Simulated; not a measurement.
# Bands of honeycomb GeS bilayer, like faces together along high-symmetry lines

Honeycomb GeS bilayer, like faces together, with a = 3.491 Å in the plane. The bands below were computed with r²SCAN (a plane-wave cutoff of 500 eV and 18 × 18 × 1 k-points). Zero is the top of the valence band.

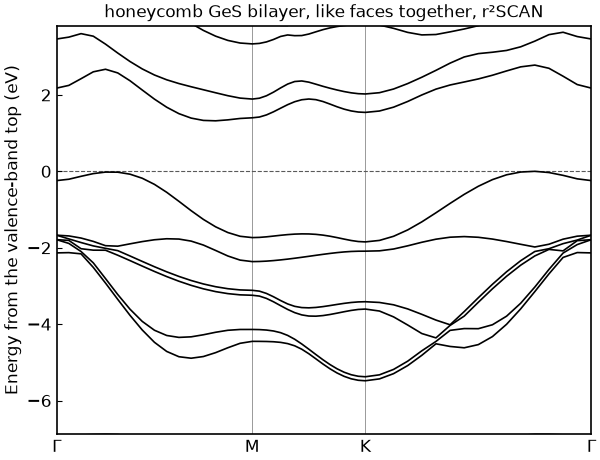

## Questions

1. Where on the path is the highest filled state?
2. Where is the bottom of the conduction band?
3. Is the gap on this path direct, and how large is it?

## Answers

1. Between Γ and K (about 25 % of the way from Γ).
2. Between M and Γ (about 19 % of the way from M).
3. Indirect, 1.32 eV; the smallest vertical gap is 2.23 eV.

The run leaves out spin–orbit coupling, which splits some of these bands by up to a few tenths of an eV.

Cost of the run (SCF, bands and DOS, r2SCAN-D4, GeS, 4 atoms, k-mesh 18×18×1, cutoff 500 eV): 17 s of wall time on 4 threads of Intel Xeon 6975P-C (Granite Rapids), shared host.
